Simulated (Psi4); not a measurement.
**Run report: BBr$_{2}$, geometry relaxation (part 1 of 3)**

System: BBr$_{2}$, multiplicity 2.
Method: M06-2X/def2-SVP, UKS (Psi4 1.11).

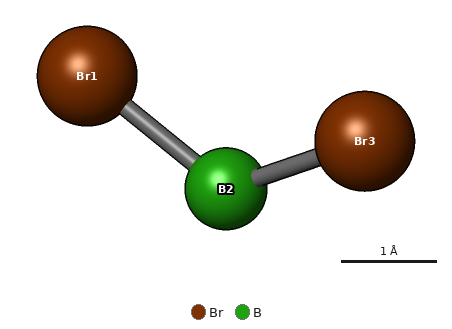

**Figure 1.** The input geometry (ball-and-stick view, seen at a tilt; atoms are numbered from 1 in the order of the input). Bond lengths as drawn: B–Br 1.90 Å.

## Key numbers

| quantity | value |
| --- | --- |
| outcome | converged |
| total energy | −5172.589917 hartree |
| basis functions | 78 |
| ⟨S²⟩ | 0.755 |
| dipole moment | 0.32 D |
| hardware | 1 thread of AMD EPYC (Zen 5), 32 GiB of memory available, shared host |
| wall time | 17 s |
| peak memory | 0.55 GiB |

## Input (input.inp)
```
memory 1600 MB

molecule {
  0 2
  Br    -2.91246480    -1.77827008     1.09432150
  B      0.00001890     0.00000000     0.00000000
  Br    -0.30770410     2.62647365    -2.41852819
  units au
  symmetry c1
}

set globals {
  basis        def2-SVP
  reference    uks
  geom_maxiter 50
}

E, wfn = optimize('m06-2x', return_wfn=True)
```

Command:
```bash
psi4 -i input.inp -o input.out -n 1
```

## Output
```
Psi4 1.11 release

gradient() will perform analytic gradient computation.

   => Loading Basis Set <=

    Name: DEF2-SVP
    Role: ORBITAL
    Keyword: BASIS

         ---------------------------------------------------------
                                   SCF
                              UKS Reference
                        1 Threads,   1525 MiB Core
         ---------------------------------------------------------

  ==> Geometry <==

    Molecular point group: c1
    Full point group: Cs

    Geometry (in Bohr), charge = 0, multiplicity = 2:

       Center              X                  Y                   Z               Mass
    ------------   -----------------  -----------------  -----------------  -----------------
         BR          -2.762518401096     1.419086715009    -0.000000000000    78.918337600000
         B           -0.708768815276    -1.517656032372     0.000000000000    11.009305360000
         BR           2.861393422470    -1.207369904950     0.000000000000    78.918337600000

  Running in c1 symmetry.

  Rotational constants: A =      1.82188  B =      0.03960  C =      0.03876 [cm^-1]
  Rotational constants: A =  54618.69787  B =   1187.15016  C =   1161.89608 [MHz]
  Nuclear repulsion =  295.024883262450089

  Charge       = 0
  Multiplicity = 2
  Electrons    = 75
  Nalpha       = 38
  Nbeta        = 37

  ==> Algorithm <==

  SCF Algorithm Type is DF.
  DIIS enabled.
  MOM disabled.
  Fractional occupation disabled.
  Guess Type is SAD.
  Energy threshold   = 1.00e-08
  Density threshold  = 1.00e-08
  Integral threshold = 1.00e-12

  ==> Primary Basis <==

  Basis Set: DEF2-SVP
    Blend: DEF2-SVP
    Number of shells: 30
    Number of basis functions: 78
    Number of Cartesian functions: 85
    Spherical Harmonics?: true
    Max angular momentum: 2

  ==> DFT Potential <==

   => LibXC <=

    Version 7.1.2

   => Composite Functional: M06-2X <=

    Deriv               =              1
    GGA                 =           TRUE
    Meta                =           TRUE

    Exchange Hybrid     =           TRUE
    MP2 Hybrid          =          FALSE

   => Exchange Functionals <=

    1.0000   XC_HYB_MGGA_X_M06_2X

   => Exact (HF) Exchange <=

    0.5400               HF

   => Correlation Functionals <=

    1.0000   XC_MGGA_C_M06_2X

   => LibXC Density Thresholds  <==

    XC_MGGA_C_M06_2X:  1.00E-12
    XC_HYB_MGGA_X_M06_2X:  1.00E-15

   => Molecular Quadrature <=

    Radial Scheme          =       TREUTLER
    Pruning Scheme         =           NONE
    Nuclear Scheme         =       TREUTLER

    Blocking Scheme        =         OCTREE
    BS radius alpha        =              1
    Pruning alpha          =              1
    Radial Points          =             75
    Spherical Points       =            302
    Total Points           =          62425
    Total Blocks           =            546
    Max Points             =            256
    Max Functions          =             69
    Weights Tolerance      =       1.00E-15

   => Loading Basis Set <=

    Name: (DEF2-SVP AUX)
    Role: JKFIT
    Keyword: DF_BASIS_SCF

  ==> Integral Setup <==

  DFHelper Memory: AOs need 0.029 GiB; user supplied 0.878 GiB.
  SCF_SUBTYPE=INCORE selected. In-core MEM_DF algorithm will be used.
  Using in-core AOs.

  ==> MemDFJK: Density-Fitted J/K Matrices <==

    J tasked:                   Yes
    K tasked:                   Yes
    wK tasked:                   No
    Memory [MiB]:               898
    Algorithm:                 Core
    Schwarz Cutoff:           1E-12
    Mask sparsity (%):       9.7962
    Fitting Condition:        1E-10

   => Auxiliary Basis Set <=

  Basis Set: (DEF2-SVP AUX)
    Blend: DEF2-UNIVERSAL-JKFIT
    Number of shells: 145
    Number of basis functions: 607
    Number of Cartesian functions: 831
    Spherical Harmonics?: true
    Max angular momentum: 5

  Cached 100.0% of DFT collocation blocks in 0.240 [GiB].

  Minimum eigenvalue in the overlap matrix is 1.1019810887E-02.
  Reciprocal condition number of the overlap matrix is 3.0969899620E-03.
    Using symmetric orthogonalization.

  ==> Pre-Iterations <==

  SCF Guess: Superposition of Atomic Densities via on-the-fly atomic UHF (no occupation information).

   -------------------------
    Irrep   Nso     Nmo
   -------------------------
     A         78      78
   -------------------------
    Total      78      78
   -------------------------

  ==> Iterations <==

                           Total Energy        Delta E     RMS |[F,P]|

   @DF-UKS iter SAD: -5169.36290377230307   -5.16936e+03   0.00000e+00
   @DF-UKS iter   1: -5172.11489551689556   -2.75199e+00   2.22557e-02 ADIIS/DIIS
   @DF-UKS iter   2: -5172.28080364725793   -1.65908e-01   1.72041e-02 ADIIS/DIIS
   @DF-UKS iter   3: -5172.57629461319993   -2.95491e-01   1.77490e-03 ADIIS/DIIS
   @DF-UKS iter   4: -5172.58888042613671   -1.25858e-02   2.62736e-04 ADIIS/DIIS
   @DF-UKS iter   5: -5172.58924898934492   -3.68563e-04   4.97236e-05 DIIS
   @DF-UKS iter   6: -5172.58927508738543   -2.60980e-05   2.20591e-05 DIIS
   @DF-UKS iter   7: -5172.58928046823621   -5.38085e-06   6.92984e-06 DIIS
   @DF-UKS iter   8: -5172.58928110158831   -6.33352e-07   2.62277e-06 DIIS
   @DF-UKS iter   9: -5172.58928118696167   -8.53734e-08   6.75392e-07 DIIS
   @DF-UKS iter  10: -5172.58928119469147   -7.72980e-09   1.52076e-07 DIIS
   @DF-UKS iter  11: -5172.58928119499797   -3.06500e-10   3.92965e-08 DIIS
   @DF-UKS iter  12: -5172.58928119502798   -3.00133e-11   5.63117e-09 DIIS
  Energy and wave function converged.

  ==> Post-Iterations <==

   Electrons on quadrature grid:
      Nalpha   =   37.9999970405 ; deviation = -2.959e-06
      Nbeta    =   36.9999980441 ; deviation = -1.956e-06
      Ntotal   =   74.9999950847 ; deviation = -4.915e-06

   @Spin Contamination Metric:   5.460780612E-03
   @S^2 Expected:                7.500000000E-01
   @S^2 Observed:                7.554607806E-01
   @S   Expected:                5.000000000E-01
   @S   Observed:                5.000000000E-01

    Orbital Energies [Eh]
    ---------------------

    Alpha Occupied:

       1A   -485.302395     2A   -485.302388     3A    -63.334951
       4A    -63.334945     5A    -57.170502     6A    -57.170484
       7A    -57.169080     8A    -57.169075     9A    -57.168772
      10A    -57.168757    11A     -9.039692    12A     -9.039683
      13A     -7.184281    14A     -6.863767    15A     -6.863764
      16A     -6.857885    17A     -6.857884    18A     -6.856407
      19A     -6.856405    20A     -2.896138    21A     -2.896134
      22A     -2.894363    23A     -2.894361    24A     -2.892890
      25A     -2.892881    26A     -2.887995    27A     -2.887987
      28A     -2.887889    29A     -2.887883    30A     -0.912621
      31A     -0.878107    32A     -0.562847    33A     -0.468756
      34A     -0.428821    35A     -0.419825    36A     -0.370763
      37A     -0.359841    38A     -0.276932

    Alpha Virtual:

      39A     -0.055720    40A      0.091891    41A      0.126871
      42A      0.178783    43A      0.253642    44A      0.300769
      45A      0.323487    46A      0.450837    47A      0.451306
      48A      0.483992    49A      0.497258    50A      0.536727
      51A      0.551830    52A      0.561004    53A      0.571500
      54A      0.581832    55A      0.581859    56A      0.675372
      57A      0.684397    58A      0.687726    59A      0.695322
      60A      0.726886    61A      0.815843    62A      0.979868
      63A      1.077897    64A      1.145765    65A      1.226250
      66A      1.229194    67A      1.411253    68A      1.426391
      69A      3.495122    70A      3.496846    71A      3.500750
      72A      3.502481    73A      3.565159    74A      3.585821
      75A      3.590807    76A      3.598814    77A      3.725368
      78A      3.744714

    Beta Occupied:

       1A   -485.302043     2A   -485.302036     3A    -63.334745
       4A    -63.334739     5A    -57.170025     6A    -57.170005
       7A    -57.169141     8A    -57.169136     9A    -57.168375
      10A    -57.168361    11A     -9.039167    12A     -9.039157
      13A     -7.173459    14A     -6.862795    15A     -6.862791
      16A     -6.858027    17A     -6.858026    18A     -6.855505
      19A     -6.855502    20A     -2.895668    21A     -2.895654
      22A     -2.894093    23A     -2.894087    24A     -2.892108
      25A     -2.892104    26A     -2.887741    27A     -2.887734
      28A     -2.887574    29A     -2.887567    30A     -0.905903
      31A     -0.873267    32A     -0.542677    33A     -0.456927
      34A     -0.413575    35A     -0.404738    36A     -0.371739
      37A     -0.355729

    Beta Virtual:

      38A     -0.059040    39A     -0.025682    40A      0.092854
      41A      0.138064    42A      0.173553    43A      0.237892
      44A      0.269554    45A      0.303656    46A      0.447530
      47A      0.451802    48A      0.488739    49A      0.512406
      50A      0.540753    51A      0.549019    52A      0.561689
      53A      0.570785    54A      0.587541    55A      0.592035
      56A      0.681008    57A      0.684050    58A      0.684133
      59A      0.697504    60A      0.725475    61A      0.814052
      62A      0.989165    63A      1.077907    64A      1.171852
      65A      1.249969    66A      1.254586    67A      1.434100
      68A      1.437618    69A      3.497934    70A      3.498714
      71A      3.503210    72A      3.506425    73A      3.568789
      74A      3.592582    75A      3.593246    76A      3.607241
      77A      3.731057    78A      3.751009

    Final Occupation by Irrep:
              A
    DOCC [    37 ]
    SOCC [     1 ]
    NA   [    38 ]
    NB   [    37 ]

  @DF-UKS Final Energy: -5172.58928119502798

   => Energetics <=

    Nuclear Repulsion Energy =            295.0248832624500892
    One-Electron Energy =               -7785.9019183978361980
    Two-Electron Energy =                2406.2766494232273544
    DFT Exchange-Correlation Energy =     -87.9888954828693670
    Empirical Dispersion Energy =           0.0000000000000000
    VV10 Nonlocal Energy =                  0.0000000000000000
    Total Energy =                      -5172.5892811950279793

  UHF NO Occupations:
  HONO-2 :   36  A 1.9991262
  HONO-1 :   37  A 1.9984079
  HONO-0 :   38  A 1.0000000
  LUNO+0 :   39  A 0.0015921
  LUNO+1 :   40  A 0.0008738
  LUNO+2 :   41  A 0.0001543
  LUNO+3 :   42  A 0.0000777

Computation Completed

Properties will be evaluated at   0.000000,   0.000000,   0.000000 [a0]

Properties computed using the SCF density matrix

 Multipole Moments:

 ------------------------------------------------------------------------------------
     Multipole            Electronic (a.u.)      Nuclear  (a.u.)        Total (a.u.)
 ------------------------------------------------------------------------------------

 L = 1.  Multiply by 2.5417464519 to convert [e a0] to [Debye]
 Dipole X            :          0.1199822           -0.0832183            0.0367639
 Dipole Y            :          0.2569092           -0.1781918            0.0787174
 Dipole Z            :          0.0000000            0.0000000            0.0000000
 Magnitude           :                                                    0.0868793

 ------------------------------------------------------------------------------------

	total time  =          4 seconds =       0.07 minutes

         ------------------------------------------------------------
                                   SCF GRAD
         ------------------------------------------------------------

  ==> Geometry <==

    Molecular point group: c1
    Full point group: Cs

    Geometry (in Bohr), charge = 0, multiplicity = 2:

       Center              X                  Y                   Z               Mass
    ------------   -----------------  -----------------  -----------------  -----------------
         BR          -2.762518401096     1.419086715009    -0.000000000000    78.918337600000
         B           -0.708768815276    -1.517656032372     0.000000000000    11.009305360000
         BR           2.861393422470    -1.207369904950     0.000000000000    78.918337600000

  Nuclear repulsion =  295.024883262450089

  ==> Basis Set <==

  Basis Set: DEF2-SVP
    Blend: DEF2-SVP
    Number of shells: 30
    Number of basis functions: 78
    Number of Cartesian functions: 85
    Spherical Harmonics?: true
    Max angular momentum: 2

  ==> DFJKGrad: Density-Fitted SCF Gradients <==

    Gradient:                    1
    J tasked:                  Yes
    K tasked:                  Yes
    wK tasked:                  No
    Integrals threads:           1
    Memory [MiB]:             1144
    Schwarz Cutoff:          1E-12
    Fitting Condition:       1E-10

   => Auxiliary Basis Set <=

  Basis Set: (DEF2-SVP AUX)
    Blend: DEF2-UNIVERSAL-JKFIT
    Number of shells: 145
    Number of basis functions: 607
    Number of Cartesian functions: 831
    Spherical Harmonics?: true
    Max angular momentum: 5

   => Molecular Quadrature <=

    Radial Scheme          =       TREUTLER
    Pruning Scheme         =           NONE
    Nuclear Scheme         =       TREUTLER

    Blocking Scheme        =         OCTREE
    BS radius alpha        =              1
    Pruning alpha          =              1
    Radial Points          =             75
    Spherical Points       =            302
    Total Points           =          62425
    Total Blocks           =            546
    Max Points             =            256
    Max Functions          =             69
    Weights Tolerance      =       1.00E-15

  -Total Gradient:
     Atom            X                  Y                   Z
    ------   -----------------  -----------------  -----------------
       1        0.002876419747     0.003183508034    -0.000000000074
       2       -0.004332212261    -0.009276909164     0.000000000150
       3        0.000594460994     0.004249077663    -0.000000000073

	total time  =          1 seconds =       0.02 minutes

    			-----------------------------------------

    			 OPTKING 3.0: for geometry optimizations

    			        with contributions from

    			-----------------------------------------

	                            ===> Fragment 1 <==

	 Z (Atomic Numbers)          Masses                          Geom
	      35.000000            78.918338         -2.76251840  1.41908672 -0.00000000
	       5.000000            11.009305         -0.70876882 -1.51765603  0.00000000
	      35.000000            78.918338          2.86139342 -1.20736990  0.00000000

	 - Coordinate -           - BOHR/RAD -       - ANG/DEG -
	 R(1,2)           =         3.583622           1.896371
	 R(2,3)           =         3.583620           1.896370
	 B(1,2,3)         =         2.094379         119.999064

	        --- Internal Coordinate Step in ANG or DEG, aJ/ANG or AJ/DEG ---
	-------------------------------------------------------------------------------
	           Coordinate      Previous         Force          Change          New
	           ----------      --------        ------          ------        ------
	               R(1,2)       1.89637       -0.01071       -0.00345       1.89292
	               R(2,3)       1.89637       -0.01071       -0.00345       1.89292
	             B(1,2,3)     119.99906        0.00130        3.89861     123.89768
	-------------------------------------------------------------------------------

	                                 ==> Convergence Check <==

	Measures of convergence in internal coordinates in au.

	Criteria marked as inactive (o), active & met (*), and active & unmet ( ).

	----------------------------------------------------------------------------------------------~
	   Step    Total Energy     Delta E     Max Force     RMS Force      Max Disp      RMS Disp   ~
	----------------------------------------------------------------------------------------------~
	  Convergence Criteria     1.00e-06 *    3.00e-04 *             o    1.20e-03 *             o~
	----------------------------------------------------------------------------------------------~
	     1   -5172.58928120   -5.17e+03      1.71e-02      9.92e-03 o    6.80e-02      3.96e-02 o  ~
	----------------------------------------------------------------------------------------------
```
